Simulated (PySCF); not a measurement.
**C₂H₈AlN: geometry relaxation**

C₂H₈AlN, computed with PBE0-D3(BJ)/def2-SVPD geometry optimisation, gas phase (PySCF 2.14.0).

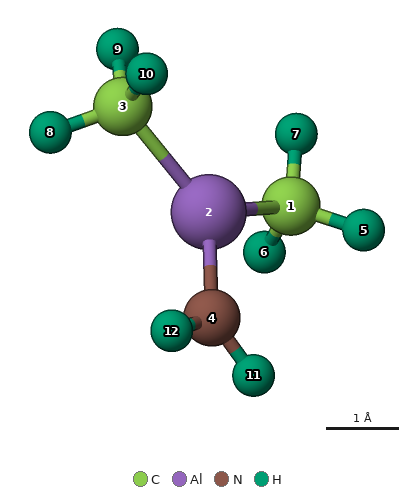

*The starting structure (ball-and-stick view, seen at a tilt; atoms are numbered from 1 in the order of the input). Sticks mark near contacts.*

Bond lengths as drawn: Al–C 1.99 Å, Al–N 1.78 Å, C–H 1.09 Å and H–N 1.01 Å.

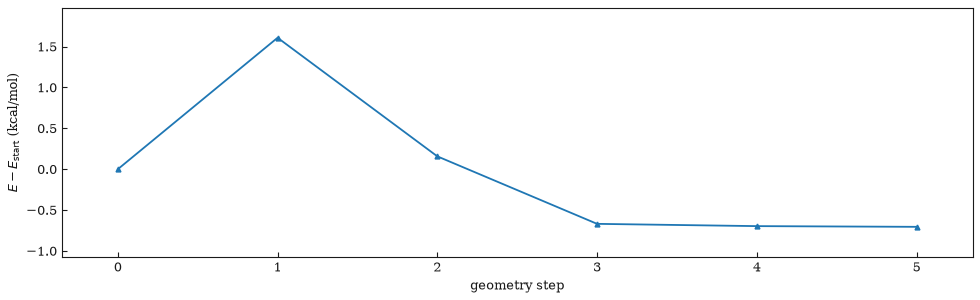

*Progress of the relaxation, step by step (steps are counted from 0).*

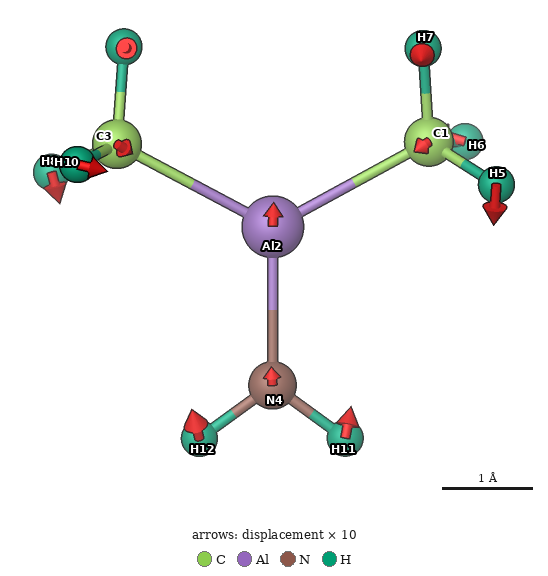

*The starting structure with the displacements as red arrows, magnified 10 times (ball-and-stick view, seen on its broad side). The two geometries are laid on each other by the best rigid fit.*

The largest move after the best rigid fit is that of H5, 0.051 Å. By element the largest moves are H 0.051 Å, Al 0.029 Å, C 0.027 Å, N 0.022 Å. Distances before and after: Al2–C3 1.994 → 1.958 Å, C1–H5 1.094 → 1.102 Å, Al2–N4 1.782 → 1.788 Å. After 5 geometry steps the energy has fallen by 0.70 kcal/mol. The largest force component goes from 0.6 to 0.0096 eV/Å. (Atoms are counted from 1 in the order of the input.)

The input that produced these results follows, with the program's output.

### Input
```
{"job": {"xc": "PBE0", "basis": "def2-SVPD", "d3": "d3bj", "grid": 2, "kind": "geom"}, "charge": 0, "multiplicity": 1}
C     -1.575310    -0.954739    -0.530582
Al     0.061229     0.109067    -0.124995
C      1.024886     0.026483     1.618649
N      0.700532     1.188603    -1.390210
H     -2.350669    -0.335851    -0.992148
H     -1.372371    -1.765466    -1.236651
H     -2.016220    -1.414130     0.358539
H      2.094623    -0.152138     1.472747
H      0.654189    -0.763979     2.277371
H      0.946017     0.965995     2.174081
H      0.293090     1.345715    -2.303471
H      1.540003     1.750440    -1.323328
```

The first line tells a small driver script what to run in PySCF; the rest is the geometry in Å.

Launched with:
```bash
OMP_NUM_THREADS=1 python <driver script> task.json out
```

### Log
```
step   0  E = -377.82246374  max force = 0.011750
step   1  E = -377.81990046  max force = 0.008989
step   2  E = -377.82221295  max force = 0.006446
step   3  E = -377.82352900  max force = 0.002419
step   4  E = -377.82357329  max force = 0.001231
step   5  E = -377.82358708  max force = 0.000187
optimisation converged
```

### Trajectory as extended XYZ (Å, eV, eV/Å), 6 frames, from step=0 to step=5
```
12
Properties=species:S:1:pos:R:3:forces:R:3 step=0 energy=-10281.07291
C    -1.5753   -0.9547   -0.5306    0.5189   0.4037   0.1368
Al    0.0612    0.1091   -0.1250   -0.2340  -0.3994   0.4580
C     1.0249    0.0265    1.6186   -0.2883   0.0074  -0.6042
N     0.7005    1.1886   -1.3902    0.1181   0.1873  -0.2123
H    -2.3507   -0.3358   -0.9921   -0.1849   0.1784  -0.1247
H    -1.3724   -1.7655   -1.2367    0.1136  -0.1989  -0.1923
H    -2.0162   -1.4141    0.3585   -0.0525  -0.0758   0.2384
H     2.0946   -0.1521    1.4728    0.2761  -0.0391  -0.0612
H     0.6542   -0.7640    2.2774   -0.1296  -0.1909   0.0942
H     0.9460    0.9660    2.1741   -0.0489   0.2653   0.1024
H     0.2931    1.3457   -2.3035   -0.0963  -0.1028   0.0310
H     1.5400    1.7504   -1.3233    0.0078  -0.0351   0.1339
12
Properties=species:S:1:pos:R:3:forces:R:3 step=1 energy=-10281.00316
C    -1.1798   -0.1064   -1.4399   -0.2782  -0.4532   0.3003
Al    0.1159    0.0786    0.0210   -0.1191   0.1358  -0.4623
C     0.0908   -0.8783    1.7214    0.4272   0.2850   0.1898
N     1.3989    1.2637   -0.3614    0.0666  -0.0527   0.2114
H    -1.6062    0.8020   -1.8877    0.1095   0.1378   0.0983
H    -0.8095   -0.7254   -2.2736    0.0756  -0.0010   0.0269
H    -2.0189   -0.6726   -0.9938   -0.1042   0.0322  -0.2210
H     1.1215   -1.2439    1.8907   -0.1087  -0.0664   0.0732
H    -0.5993   -1.7112    1.9103   -0.0613   0.0489  -0.1999
H    -0.0729   -0.1213    2.5119   -0.0367  -0.1138   0.0253
H     1.3660    1.7175   -1.2638    0.0645   0.1106  -0.0665
H     2.1938    1.5989    0.1657   -0.0352  -0.0632   0.0244
12
Properties=species:S:1:pos:R:3:forces:R:3 step=2 energy=-10281.06608
C    -1.2095   -0.1418   -1.4248   -0.2004  -0.2823   0.2079
Al    0.1204    0.0932   -0.0019   -0.1156   0.0682  -0.3141
C     0.1080   -0.8535    1.7042    0.3315   0.2110   0.1639
N     1.4140    1.2758   -0.3607    0.0334   0.0517  -0.0228
H    -1.6166    0.7805   -1.8643    0.0904   0.0840   0.0196
H    -0.8322   -0.7574   -2.2582    0.0545   0.0332  -0.0041
H    -2.0651   -0.6991   -1.0014   -0.0063   0.0406  -0.1050
H     1.1227   -1.2463    1.8941   -0.0560  -0.0446   0.0492
H    -0.6014   -1.6787    1.8436   -0.0811  -0.0104  -0.1313
H    -0.0754   -0.1201    2.5101   -0.0254  -0.0660   0.0196
H     1.4373    1.7749   -1.2420   -0.0262  -0.0102   0.0067
H     2.1979    1.5742    0.2022    0.0011  -0.0752   0.1104
12
Properties=species:S:1:pos:R:3:forces:R:3 step=3 energy=-10281.10189
C    -1.2473   -0.1789   -1.4175   -0.0369  -0.0278   0.0190
Al    0.1067    0.0984   -0.0311    0.0036  -0.0305   0.0637
C     0.1492   -0.8156    1.6994    0.0380   0.0256   0.0181
N     1.4103    1.2749   -0.3597    0.0494   0.1203  -0.1244
H    -1.6022    0.7707   -1.8494    0.0203   0.0002  -0.0206
H    -0.8484   -0.7781   -2.2530    0.0126   0.0219  -0.0131
H    -2.1311   -0.7173   -1.0398    0.0125   0.0132   0.0106
H     1.1445   -1.2396    1.9114   -0.0019  -0.0141  -0.0178
H    -0.5828   -1.6325    1.7756   -0.0209  -0.0284   0.0073
H    -0.0610   -0.1123    2.5227   -0.0250   0.0012  -0.0052
H     1.4847    1.8167   -1.2124   -0.0107  -0.0277   0.0307
H     2.1777    1.5154    0.2545   -0.0410  -0.0540   0.0319
12
Properties=species:S:1:pos:R:3:forces:R:3 step=4 energy=-10281.10310
C    -1.2492   -0.1811   -1.4152   -0.0126  -0.0024  -0.0005
Al    0.1060    0.0993   -0.0312    0.0123  -0.0123   0.0403
C     0.1514   -0.8144    1.7004    0.0028   0.0005   0.0009
N     1.4081    1.2778   -0.3656    0.0171   0.0583  -0.0633
H    -1.5976    0.7695   -1.8503    0.0071  -0.0007  -0.0093
H    -0.8479   -0.7789   -2.2508    0.0042   0.0051  -0.0030
H    -2.1349   -0.7161   -1.0385    0.0027   0.0048   0.0042
H     1.1460   -1.2400    1.9116    0.0007  -0.0033  -0.0064
H    -0.5810   -1.6329    1.7731    0.0012  -0.0034   0.0014
H    -0.0640   -0.1134    2.5243   -0.0090  -0.0002  -0.0028
H     1.4919    1.8242   -1.2135   -0.0201  -0.0186   0.0028
H     2.1715    1.5076    0.2566   -0.0065  -0.0278   0.0356
12
Properties=species:S:1:pos:R:3:forces:R:3 step=5 energy=-10281.10348
C    -1.2492   -0.1808   -1.4139    0.0035   0.0096  -0.0045
Al    0.1058    0.0998   -0.0292    0.0053  -0.0011   0.0082
C     0.1527   -0.8143    1.7018   -0.0072  -0.0093  -0.0039
N     1.4061    1.2797   -0.3694   -0.0060   0.0015   0.0004
H    -1.5916    0.7702   -1.8530   -0.0002  -0.0002  -0.0002
H    -0.8464   -0.7797   -2.2480   -0.0009  -0.0063   0.0037
H    -2.1374   -0.7117   -1.0381   -0.0027   0.0005  -0.0021
H     1.1477   -1.2392    1.9123    0.0013   0.0044   0.0027
H    -0.5779   -1.6350    1.7719    0.0046   0.0023  -0.0026
H    -0.0675   -0.1153    2.5260    0.0019  -0.0014   0.0004
H     1.4898    1.8254   -1.2170    0.0009   0.0005  -0.0009
H     2.1680    1.5026    0.2576   -0.0005  -0.0005  -0.0014
```

### Summary

- outcome: converged
- total energy: −377.823587 hartree
- dipole moment: 0.49 D
- point group: C1
- hardware: 1 CPU thread, shared host
- wall time: 49 s
- peak memory: 0.6 GiB

Hardware used: one thread of Arm Neoverse V2. The machine was shared with other jobs.
